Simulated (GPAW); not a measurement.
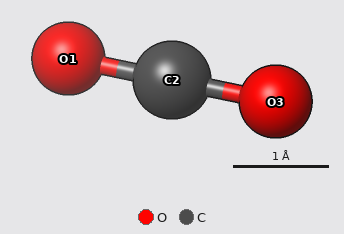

Fig. 1: The structure (ball-and-stick view, seen at an oblique angle; atoms are numbered from 1 in the order of the input).

CO$_{2}$: atomisation calculation

- system: CO$_{2}$, SMILES O=C=O
- method: optPBE-vdW/real-space grid, RKS, scalar-relativistic datasets (GPAW 26.7.0)

The geometry comes from this level: GFN2-xTB.

### The input (run.py)
```python
import numpy as np
from ase import Atoms
from ase.units import Bohr
from gpaw import GPAW

positions_bohr = np.array(
              [[  0.694229,  -2.039940,   0.164803],
               [  0.000321,   0.000170,   0.000189],
               [ -0.694550,   2.039770,  -0.164973]])
atoms = Atoms(['O', 'C', 'O'], positions=positions_bohr * Bohr)
atoms.set_cell([7.0, 7.0, 7.0])
atoms.center()

calc = GPAW(mode='fd',
            h=0.2,
            xc={'name': 'optPBE-vdW', 'backend': 'libvdwxc'},
            eigensolver={'name': 'ppcg', 'niter': 1},
            maxiter=80,
            symmetry='off',
            txt='molecule.txt')
atoms.calc = calc

e = atoms.get_potential_energy()
e_mol = {'optPBE-vdW': e}

e_atom = {}
for symbol in sorted(set(atoms.symbols)):
    atom = Atoms(symbol, cell=atoms.cell, pbc=atoms.pbc)
    atom.center()
    atom.calc = GPAW(mode='fd',
                     xc={'name': 'optPBE-vdW', 'backend': 'libvdwxc'},
                     maxiter=150,
                     eigensolver={'name': 'ppcg', 'niter': 1},
                     symmetry='off',
                     h=0.2,
                     hund=True,
                     txt=f'{symbol}_atom.txt')
    e = atom.get_potential_energy()
    e_atom[symbol] = {'optPBE-vdW': e}

atomisation = {xc: sum(e_atom[x][xc] for x in atoms.symbols) - e_mol[xc] for xc in e_mol}
for xc, de in atomisation.items():
    print(f'{xc:32} {de:9.3f} eV')
```

Hardware: 1 thread of Arm Neoverse V1, 24 GiB of memory available, shared host.

Launched with:
```bash
python run.py > run.log
```

### The program's output
```
optPBE-vdW                          17.214 eV
```

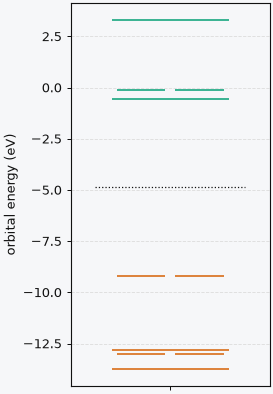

Fig. 2: Orbital energies near the frontier; the dotted line parts filled from empty levels, and levels within 0.02 eV of each other stand side by side. Highest filled −9.21 eV, lowest empty −0.54 eV, 8.67 eV apart.

### Summary

- outcome: converged
- energy relative to the program's reference atoms: −33.8140 eV
- atomisation energy: 17.214 eV
- HOMO: −9.21 eV
- LUMO: −0.54 eV
- dipole moment: 0.00 D
- wall time: 98 s
- peak memory: 0.6 GiB

### Remarks

Settings chosen away from the usual ones: solver set to ppcg; niter set to 1; vacuum set to 2.0 (from 5.0).
